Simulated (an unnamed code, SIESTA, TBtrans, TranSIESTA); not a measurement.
# Green-function transport: Ca(111) with the stacking steps - + -, part 3 of 4

Which level of theory is enough for the transmission of Ca(111) with the stacking steps - + -? The current runs along the third cell vector; the first and last atoms are layers of the leads.

SIESTA 5.4.2, TranSIESTA 5.4.2, TBtrans 5.4.2 and the unnamed code; PBE, numerical atomic orbitals (DZP), PseudoDojo norm-conserving files converted to PSML; other levels are named step by step (the session's first sound run).

So far, conductance (G₀): step 4 (transmission at zero bias, case PBE, DZP) 1.07. Also open channels of the lead: step 4 1.20.

**6. The junction at zero bias, case basis TZP, energy shift 0.002 Ry**

This step: PBE, numerical atomic orbitals (TZP), PseudoDojo norm-conserving files converted to PSML; open system by non-equilibrium Green functions (TranSIESTA 5.4.2).

Changed here: basis TZP, energy shift 0.002 Ry. A smaller basis is cheaper as a rule and a larger one more complete; the conductance shows what that is worth. The electrode was run again at this level first.

The input, DEV.fdf:

```
SystemLabel DEV
NumberOfAtoms 16
NumberOfSpecies 1
%block ChemicalSpeciesLabel
  1 20 Ca
%endblock ChemicalSpeciesLabel
LatticeConstant 1.0 Ang
%block LatticeVectors
  3.903229 0.000000 0.000000
  1.951615 3.380296 0.000000
  0.000000 0.000000 50.991576
%endblock LatticeVectors
AtomicCoordinatesFormat Ang
%block AtomicCoordinatesAndAtomicSpecies
  0.000000 0.000000 1.593487 1
  1.951615 1.126765 4.780460 1
  3.903229 2.253531 7.967434 1
  0.000000 0.000000 11.154407 1
  1.951615 1.126765 14.341381 1
  3.903229 2.253531 17.528354 1
  1.951615 1.126765 20.715328 1
  3.903229 2.253531 23.902301 1
  1.951615 1.126765 27.089275 1
  3.903229 2.253531 30.276248 1
  0.000000 0.000000 33.463222 1
  1.951615 1.126765 36.650195 1
  3.903229 2.253531 39.837169 1
  0.000000 0.000000 43.024142 1
  1.951615 1.126765 46.211116 1
  3.903229 2.253531 49.398089 1
%endblock AtomicCoordinatesAndAtomicSpecies
XC.Functional GGA
XC.Authors PBE
PAO.BasisSize TZP
PAO.EnergyShift 0.002 Ry
PAO.SplitNorm 0.15
Mesh.Cutoff 300 Ry
ElectronicTemperature 300 K
Spin non-polarized
MaxSCFIterations 200
SCF.MustConverge true
SCF.DM.Tolerance 0.002
SCF.H.Tolerance 0.03 eV
TS.SCF.DM.Tolerance 0.0001
TS.SCF.H.Tolerance 2.205e-04 Ry
SCF.Mixer.Method Pulay
SCF.Mixer.Weight 0.05
SCF.Mixer.History 10
WriteMullikenPop 1
%block kgrid.MonkhorstPack
  8 0 0 0.0
  0 8 0 0.0
  0 0 2 0.0
%endblock kgrid.MonkhorstPack
%block TS.Elecs
  Left
  Right
%endblock TS.Elecs
%block TS.Elec.Left
  HS ELEC.TSHS
  DM-init bulk
  chemical-potential Left
  semi-inf-direction -A3
  electrode-position 1
  bulk true
  Eta 0.0001 eV
  Out-of-core true
  tbt.Out-of-core false
%endblock TS.Elec.Left
%block TS.Elec.Right
  HS ELEC.TSHS
  DM-init bulk
  chemical-potential Right
  semi-inf-direction +A3
  electrode-position end -1
  bulk true
  Eta 0.0001 eV
  Out-of-core true
  tbt.Out-of-core false
%endblock TS.Elec.Right
%block TS.ChemPots
  Left
  Right
%endblock TS.ChemPots
%block TS.ChemPot.Left
  mu V/2
  contour.eq
    begin
      C-Left
      T-Left
    end
%endblock TS.ChemPot.Left
%block TS.Contour.C-Left
  part circle
  from -70.0 eV + V/2 to -10 kT + V/2
  points 40
  method g-legendre
%endblock TS.Contour.C-Left
%block TS.Contour.T-Left
  part tail
  from prev to inf
  points 10
  method g-fermi
%endblock TS.Contour.T-Left
%block TS.ChemPot.Right
  mu -V/2
  contour.eq
    begin
      C-Right
      T-Right
    end
%endblock TS.ChemPot.Right
%block TS.Contour.C-Right
  part circle
  from -70.0 eV - V/2 to -10 kT - V/2
  points 40
  method g-legendre
%endblock TS.Contour.C-Right
%block TS.Contour.T-Right
  part tail
  from prev to inf
  points 10
  method g-fermi
%endblock TS.Contour.T-Right
TS.Elecs.Neglect.Principal true
TS.Contours.Eq.Pole 2.5 eV
%block TS.Contours.nEq
  neq
%endblock TS.Contours.nEq
%block TS.Contour.nEq.neq
  part line
  from -|V|/2 - 5 kT to |V|/2 + 5 kT
  delta 0.02 eV
  method mid-rule
%endblock TS.Contour.nEq.neq
Diag.ParallelOverK true
SaveElectrostaticPotential true
DM.UseSaveDM true
SolutionMethod transiesta
TS.Voltage 0 eV
TS.SCF.dQ.Converge false
TS.Contours.nEq.Eta 0.005 eV
```

Run with:

```sh
$ OMP_NUM_THREADS=1 mpirun -n 4 siesta DEV.fdf > long.scf0.out
```

Log:

```text
[...]
initatomlists: Number of atoms, orbitals, and projectors:     16   160   288
siesta: k-grid: Number of k-points = 77
ts: Voltage                                         =    0.0000 Volts
Attempting to read DM, EDM from TSDE file... Failed...
Attempting to read DM from file... Failed...
InitMesh: MESH = 36 x 36 x 540 = 699840
[...]
iscf     Eharris(eV)        E_KS(eV)     FreeEng(eV)     dDmax    Ef(eV) dHmax(eV)
[...]
ts-scf:   18   -19507.802094   -19507.804822   -19507.804822  0.000483 -4.136037  0.001023
[...]
ts-scf:   20   -19507.809222   -19507.807998   -19507.807998  0.000109 -4.136037  0.000944
ts-q:    99.745    29.746     0.256    29.746     0.256  0.234E-02
ts-scf:   21   -19507.808266   -19507.808129   -19507.808129  0.000043 -4.136037  0.000336
[...]
SCF Convergence by DM+H criterion
max |DM_out - DM_in|         :     0.0000426739
max |H_out - H_in|      (eV) :     0.0003359724
     Q(TS) - Q(dev)          :     0.0023361592
SCF cycle converged after 21 iterations
Total charge                  [Q]  :    160.00234
Excess charge                [dQ]  :  2.33616E-03
siesta:         Total =  -16840.844968
siesta:         Fermi =      -4.136037
Job completed
```

The open region is not held to a fixed charge; it ends 0.0023 electron over neutrality, which is small.

**7. Transmission at zero bias, case basis TZP, energy shift 0.002 Ry**

This step: PBE, numerical atomic orbitals (TZP), PseudoDojo norm-conserving files converted to PSML; open system by non-equilibrium Green functions (TBtrans 5.4.2).

The input, TBT.fdf:

```
TS.Voltage 0 eV
%block TBT.k
  14 0 0 0.0
  0 14 0 0.0
  0 0 1 0.0
%endblock TBT.k
%block TBT.Contour.line
  from -1.02 eV to 1.02 eV
  delta 0.04 eV
  method mid-rule
%endblock TBT.Contour.line
TBT.T.Bulk true
TBT.DOS.Gf true
TBT.T.Eig 0
TBT.Elecs.Eta 0.0001 eV
%include DEV.fdf
```

Run with:

```sh
$ OMP_NUM_THREADS=1 mpirun -n 4 tbtrans TBT.fdf > long.tbt0.out
```

Log:

```text
[set-up: chosen lines alone; mixer, timer, moment and ruler lines and repeats of a warning are left out throughout]
                           *  WELCOME TO TBtrans  *
reinit: Reading from file TBT.fdf
reinit: System Label: DEV
tbt: Number of transport k-points = 100
tbt: Electronic temperature (reference)             =  300.0000 K
tbt: No applied bias
tbt:           >> Electrodes <<
tbt: >> Left
tbt:   Chemical shift                               =    0.000000 eV
tbt:   Electronic temperature                       =  300.000000 K
[...]
tbt:   Electronic temperature                       =  300.000000 K
tbt:   Electrode self-energy imaginary Eta          =  0.1000E-03 eV
ts:              >> TBtrans contour <<
 Left principal cell is perfect!
 Right principal cell is perfect!
Region (10): [A]-device
  [ 4 -- 13 ]
  [ 1 -- 3 ]
  [ 4 -- 6 ]
  [ 14 -- 16 ]
  [ 11 -- 13 ]
Region (4): [TRI] device region
tbt: Estimated file size of DEV.TBT.nc: 3.178 MB
[...]
Currents (ensure entire Fermi function window):
Left -> Right, V [V] / I [A]:  0.00000     V /  0.00000     A
Left -> Right, V [V] / P [W]:  0.00000     V /  0.00000     W
```

One spin. The transmission by energy, zero at the Fermi level:

```tsv
energy (eV)	transmission
-1.000	0.964
-0.840	1.05
-0.680	1.07
-0.520	1.07
-0.400	1.12
-0.240	1.04
-0.120	1.09
-0.080	1.06
0.000	1.10
0.080	1.15
0.200	1.09
0.240	0.992
0.400	1.00
0.520	1.06
0.680	1.07
0.800	1.22
0.840	1.16
1.000	1.22
```

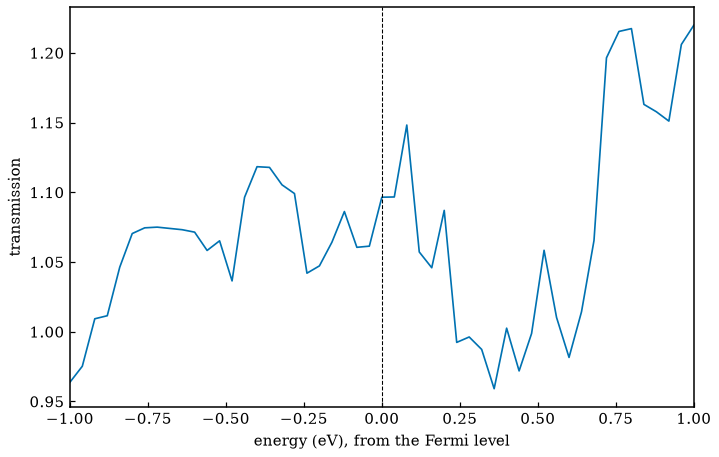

Transmission against energy.

The conductance is 1.09 G0, 1.9 % over that of the case PBE, DZP. Per area that is a resistance of 0.00156 Ω µm², or 0.126 fΩ m² once the contact resistance of the lead's 1.184 channels (thermal mean) is taken off.

**8. Self-consistent junction, 0 V**

This step: PBE, numerical atomic orbitals (DZ), PseudoDojo norm-conserving files converted to PSML; open system by non-equilibrium Green functions (TranSIESTA 5.4.2).

Changed here: basis DZ. A smaller basis is cheaper as a rule and a larger one more complete; the conductance shows what that is worth. The electrode was run again at this level first.

Edit DEV.fdf of step 6 so:

```diff
@@ -33,4 +33,4 @@
 XC.Authors PBE
-PAO.BasisSize TZP
-PAO.EnergyShift 0.002 Ry
+PAO.BasisSize DZ
+PAO.EnergyShift 0.01 Ry
 PAO.SplitNorm 0.15
```

Run with:

```sh
$ OMP_NUM_THREADS=1 mpirun -n 4 siesta DEV.fdf > dz.scf0.out
```

Log:

```text
[...]
initatomlists: Number of atoms, orbitals, and projectors:     16    96   288
siesta: k-grid: Number of k-points = 77
ts: Voltage                                         =    0.0000 Volts
Attempting to read DM, EDM from TSDE file... Failed...
Attempting to read DM from file... Failed...
InitMesh: MESH = 36 x 36 x 540 = 699840
[...]
iscf     Eharris(eV)        E_KS(eV)     FreeEng(eV)     dDmax    Ef(eV) dHmax(eV)
[...]
ts-scf:    7   -19533.968181   -19533.975859   -19533.975859  0.004414  2.647926  0.002431
ts-q:   101.141    31.147    -1.133    31.147    -1.134  0.210E-01
ts-scf:    8   -19533.977148   -19533.976497   -19533.976497  0.000338  2.647926  0.004553
ts-q:   101.142    31.147    -1.133    31.147    -1.134  0.209E-01
ts-scf:    9   -19533.974322   -19533.975420   -19533.975420  0.000670  2.647926  0.000377
ts-q:   101.142    31.147    -1.133    31.147    -1.134  0.209E-01
ts-scf:   10   -19533.975537   -19533.975478   -19533.975478  0.000047  2.647926  0.000030
[...]
SCF Convergence by DM+H criterion
max |DM_out - DM_in|         :     0.0000467796
max |H_out - H_in|      (eV) :     0.0000303384
     Q(TS) - Q(dev)          :     0.0208895002
SCF cycle converged after 10 iterations
Total charge                  [Q]  :    160.02089
Excess charge                [dQ]  :  2.08895E-02
siesta:         Total =  -16813.100528
siesta:         Fermi =       2.647926
Job completed
```

The run finished with changed settings (basis = "DZ"); it serves as a test.

At this level the lead has no channel at the Fermi level, though it is a metal at the first level: this basis is too small to describe it, and what T shows is the broadening's floor.

The two runs compared:

```tsv
quantity	this run	sound run	difference
orbitals	96	144	-48
excess charge of the open region (e)	0.0209	0.00146	0.0194
```

One result that differs is the excess charge of the open region, 0.0209 e against 0.00146 e.

**9. Transmission at zero bias**

This step: PBE, numerical atomic orbitals (DZ), PseudoDojo norm-conserving files converted to PSML; open system by non-equilibrium Green functions (TBtrans 5.4.2).

TBT.fdf is that of step 7.

Run with:

```sh
$ OMP_NUM_THREADS=1 mpirun -n 4 tbtrans TBT.fdf > dz.tbt0.out
```

Log:

```text
[set-up: chosen lines alone; mixer, timer, moment and ruler lines and repeats of a warning are left out throughout]
                           *  WELCOME TO TBtrans  *
reinit: Reading from file TBT.fdf
reinit: System Label: DEV
tbt: Number of transport k-points = 100
tbt: Electronic temperature (reference)             =  300.0000 K
tbt: No applied bias
tbt:           >> Electrodes <<
tbt: >> Left
tbt:   Chemical shift                               =    0.000000 eV
tbt:   Electronic temperature                       =  300.000000 K
tbt:   Electrode self-energy imaginary Eta          =  0.1000E-03 eV
tbt: >> Right
tbt:   Chemical shift                               =    0.000000 eV
tbt:   Electronic temperature                       =  300.000000 K
tbt:   Electrode self-energy imaginary Eta          =  0.1000E-03 eV
ts:              >> TBtrans contour <<
 Left principal cell is perfect!
 Right principal cell is perfect!
Region (10): [A]-device
  [ 4 -- 13 ]
  [ 1 -- 3 ]
  [ 4 -- 5 ]
  [ 14 -- 16 ]
  [ 12 -- 13 ]
Region (6): [TRI] device region
tbt: Estimated file size of DEV.TBT.nc: 1.933 MB
[...]
Currents (ensure entire Fermi function window):
Left -> Right, V [V] / I [A]:  0.00000     V /  0.00000     A
Left -> Right, V [V] / P [W]:  0.00000     V /  0.00000     W
```

The run finished with changed settings (basis = "DZ"); it serves as a test.

At this level the lead has no channel at the Fermi level, though it is a metal at the first level: this basis is too small to describe it, and what T shows is the broadening's floor.

**10. Self-consistent junction, 0 V (run 2)**

This step: PBE, numerical atomic orbitals (SZ), PseudoDojo norm-conserving files converted to PSML; open system by non-equilibrium Green functions (TranSIESTA 5.4.2).

Changed here: basis SZ. A smaller basis is cheaper as a rule and a larger one more complete; the conductance shows what that is worth. The electrode was run again at this level first.

Edit DEV.fdf of step 8 so:

```diff
@@ -33,3 +33,3 @@
 XC.Authors PBE
-PAO.BasisSize DZ
+PAO.BasisSize SZ
 PAO.EnergyShift 0.01 Ry
```

Run with:

```sh
$ OMP_NUM_THREADS=1 mpirun -n 4 siesta DEV.fdf > sz.scf0.out
```

Log:

```text
[...]
initatomlists: Number of atoms, orbitals, and projectors:     16    80   288
siesta: k-grid: Number of k-points = 77
ts: Voltage                                         =    0.0000 Volts
Attempting to read DM, EDM from TSDE file... Failed...
Attempting to read DM from file... Failed...
InitMesh: MESH = 36 x 36 x 540 = 699840
[...]
iscf     Eharris(eV)        E_KS(eV)     FreeEng(eV)     dDmax    Ef(eV) dHmax(eV)
[...]
ts-scf:   12   -19570.418786   -19570.418621   -19570.418621  0.000054  0.654468  0.014374
ts-q:   100.527    30.534    -0.532    30.534    -0.532 -0.394E-02
ts-scf:   13   -19570.419772   -19570.419196   -19570.419196  0.000187  0.654468  0.036756
ts-q:   100.528    30.534    -0.533    30.534    -0.532 -0.333E-02
ts-scf:   14   -19570.416894   -19570.418051   -19570.418051  0.000372  0.654468  0.008894
ts-q:   100.528    30.534    -0.533    30.534    -0.532 -0.344E-02
ts-scf:   15   -19570.418485   -19570.418267   -19570.418267  0.000070  0.654468  0.000052
[...]
SCF Convergence by DM+H criterion
max |DM_out - DM_in|         :     0.0000703891
max |H_out - H_in|      (eV) :     0.0000517710
     Q(TS) - Q(dev)          :    -0.0034382310
SCF cycle converged after 15 iterations
Total charge                  [Q]  :    159.99656
Excess charge                [dQ]  : -3.43823E-03
siesta:         Total =  -16796.195283
siesta:         Fermi =       0.654468
Job completed
```

The run finished with changed settings (basis = "SZ"); it serves as a test.

At this level the lead has no channel at the Fermi level, though it is a metal at the first level: this basis is too small to describe it, and what T shows is the broadening's floor.

Side by side:

```tsv
quantity	this run	sound run	difference
orbitals	80	144	-64
excess charge of the open region (e)	-0.00344	0.00146	-0.0049
```

**11. Transmission at zero bias**

This step: PBE, numerical atomic orbitals (SZ), PseudoDojo norm-conserving files converted to PSML; open system by non-equilibrium Green functions (TBtrans 5.4.2).

TBT.fdf is that of step 9.

Run with:

```sh
$ OMP_NUM_THREADS=1 mpirun -n 4 tbtrans TBT.fdf > sz.tbt0.out
```

Log:

```text
[set-up: chosen lines alone; mixer, timer, moment and ruler lines and repeats of a warning are left out throughout]
                           *  WELCOME TO TBtrans  *
reinit: Reading from file TBT.fdf
reinit: System Label: DEV
tbt: Number of transport k-points = 100
tbt: Electronic temperature (reference)             =  300.0000 K
tbt: No applied bias
tbt:           >> Electrodes <<
tbt: >> Left
tbt:   Chemical shift                               =    0.000000 eV
tbt:   Electronic temperature                       =  300.000000 K
tbt:   Electrode self-energy imaginary Eta          =  0.1000E-03 eV
tbt: >> Right
tbt:   Chemical shift                               =    0.000000 eV
tbt:   Electronic temperature                       =  300.000000 K
tbt:   Electrode self-energy imaginary Eta          =  0.1000E-03 eV
ts:              >> TBtrans contour <<
 Left principal cell is perfect!
 Right principal cell is perfect!
Region (10): [A]-device
  [ 4 -- 13 ]
  [ 1 -- 3 ]
  [ 4 -- 5 ]
  [ 14 -- 16 ]
  [ 12 -- 13 ]
Region (6): [TRI] device region
tbt: Estimated file size of DEV.TBT.nc: 1.621 MB
[...]
Currents (ensure entire Fermi function window):
Left -> Right, V [V] / I [A]:  0.00000     V /  0.00000     A
Left -> Right, V [V] / P [W]:  0.00000     V /  0.00000     W
```

The run finished with changed settings (basis = "SZ"); it serves as a test.

At this level the lead has no channel at the Fermi level, though it is a metal at the first level: this basis is too small to describe it, and what T shows is the broadening's floor.

**12. Self-consistent junction, 0 V, case periodic cell**

This step: PBE, numerical atomic orbitals (DZP), PseudoDojo norm-conserving files converted to PSML; periodic run of the junction (SIESTA 5.4.2).

Changed here: periodic cell. A periodic run needs no contour and no self-energies in its cycle; at zero bias it agrees with the open one where the leads screen well.

Edit DEV.fdf of step 10 so:

```diff
@@ -33,3 +33,3 @@
 XC.Authors PBE
-PAO.BasisSize SZ
+PAO.BasisSize DZP
 PAO.EnergyShift 0.01 Ry
@@ -41,6 +41,4 @@
 SCF.MustConverge true
-SCF.DM.Tolerance 0.002
-SCF.H.Tolerance 0.03 eV
-TS.SCF.DM.Tolerance 0.0001
-TS.SCF.H.Tolerance 2.205e-04 Ry
+SCF.DM.Tolerance 0.0001
+SCF.H.Tolerance 0.001 eV
 SCF.Mixer.Method Pulay
@@ -138,5 +136,3 @@
 DM.UseSaveDM true
-SolutionMethod transiesta
-TS.Voltage 0 eV
-TS.SCF.dQ.Converge false
-TS.Contours.nEq.Eta 0.005 eV
+SolutionMethod diagon
+TS.HS.Save true
```

Run with:

```sh
$ OMP_NUM_THREADS=1 mpirun -n 4 siesta DEV.fdf > periodic.scf0.out
```

Log:

```text
[...]
initatomlists: Number of atoms, orbitals, and projectors:     16   144   288
siesta: k-grid: Number of k-points = 77
Attempting to read DM from file... Failed...
InitMesh: MESH = 36 x 36 x 540 = 699840
[...]
iscf     Eharris(eV)        E_KS(eV)     FreeEng(eV)     dDmax    Ef(eV) dHmax(eV)
[...]
scf:   12   -16833.573320   -16833.573295   -16833.593521  0.000986 -3.094498  0.002605
   scf:   13   -16833.573294   -16833.573295   -16833.593521  0.000079 -3.094732  0.001250
   scf:   14   -16833.573294   -16833.573294   -16833.593522  0.000111 -3.094925  0.000346
   scf:   15   -16833.573294   -16833.573294   -16833.593522  0.000013 -3.094934  0.000283
[...]
SCF Convergence by DM+H criterion
max |DM_out - DM_in|         :     0.0000132317
max |H_out - H_in|      (eV) :     0.0002826391
SCF cycle converged after 15 iterations
siesta:         Total =  -16833.573294
siesta:         Fermi =      -3.094934
Job completed
```

Counted from each run's Fermi level, the end layer's on-site energies lie 0.011 eV from those of the bulk electrode, a small step on average.

**13. T(E) at 0 V, case periodic cell**

This step: PBE, numerical atomic orbitals (DZP), PseudoDojo norm-conserving files converted to PSML; Hamiltonian of the periodic cell between leads' self-energies (TBtrans 5.4.2).

Edit TBT.fdf of step 11 so:

```diff
@@ -1,2 +1,3 @@
 TS.Voltage 0 eV
+TBT.HS DEV.TSHS
 %block TBT.k
```

Run with:

```sh
$ OMP_NUM_THREADS=1 mpirun -n 4 tbtrans TBT.fdf > periodic.tbt0.out
```

Log:

```text
[set-up: chosen lines alone; mixer, timer, moment and ruler lines and repeats of a warning are left out throughout]
                           *  WELCOME TO TBtrans  *
reinit: Reading from file TBT.fdf
reinit: System Label: DEV
tbt: Number of transport k-points = 100
tbt: Electronic temperature (reference)             =  300.0000 K
tbt: No applied bias
tbt:           >> Electrodes <<
tbt: >> Left
tbt:   Chemical shift                               =    0.000000 eV
tbt:   Electronic temperature                       =  300.000000 K
[...]
tbt:   Electronic temperature                       =  300.000000 K
tbt:   Electrode self-energy imaginary Eta          =  0.1000E-03 eV
ts:              >> TBtrans contour <<
 Left principal cell is perfect!
 Right principal cell is perfect!
Region (10): [A]-device
  [ 4 -- 13 ]
  [ 1 -- 3 ]
  [ 4 -- 5 ]
  [ 14 -- 16 ]
  [ 12 -- 13 ]
Region (6): [TRI] device region
tbt: Estimated file size of DEV.TBT.nc: 2.867 MB
[...]
Currents (ensure entire Fermi function window):
Left -> Right, V [V] / I [A]:  0.00000     V /  0.00000     A
Left -> Right, V [V] / P [W]:  0.00000     V /  0.00000     W
```

One spin. Transmission against energy, zero at the Fermi level:

```tsv
energy (eV)	transmission
-1.000	0.995
-0.920	0.983
-0.840	1.07
-0.800	0.954
-0.720	1.03
-0.600	1.12
-0.520	1.06
-0.400	1.08
-0.360	1.09
-0.320	1.04
-0.200	1.03
-0.120	1.03
0.000	1.06
0.040	1.12
0.120	1.00
0.200	0.947
0.320	0.915
0.400	0.869
0.480	0.885
0.600	0.947
0.720	1.14
0.800	1.15
0.880	1.19
1.000	1.21
```

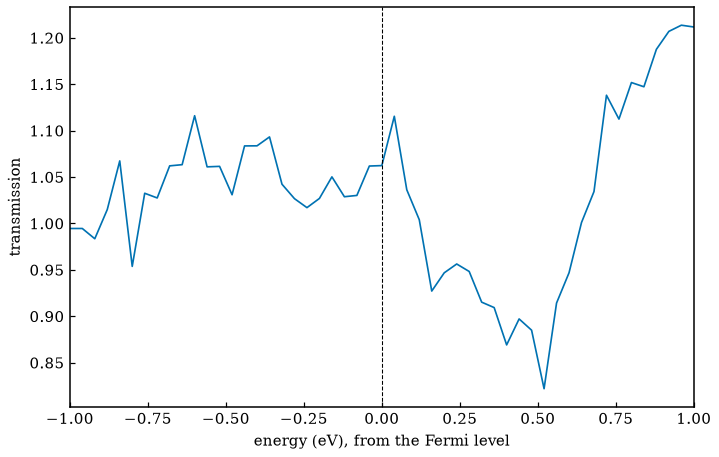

Transmission, plotted against energy.

The conductance is 1.07 G0, within 0.5 % of that of the case PBE, DZP. Per area that is a resistance of 0.00160 Ω µm², or 0.183 fΩ m² once the contact resistance of the lead's 1.206 channels (thermal mean) is taken off.

(Part 3 of 4 ends here.)

[Logs are printed without paths, hosts, clocks, repeated set-up lines and the standing remarks that a program may print on its own settings, such as how far it seeks lower states.]

[Hosts, paths, dates, database ids (printed as entryN), source tags and the programs' standing remarks are cut or masked in the printed files.]

[The hand estimate by Mott's formula is printed only where it lies within 25 % of the full integral.]
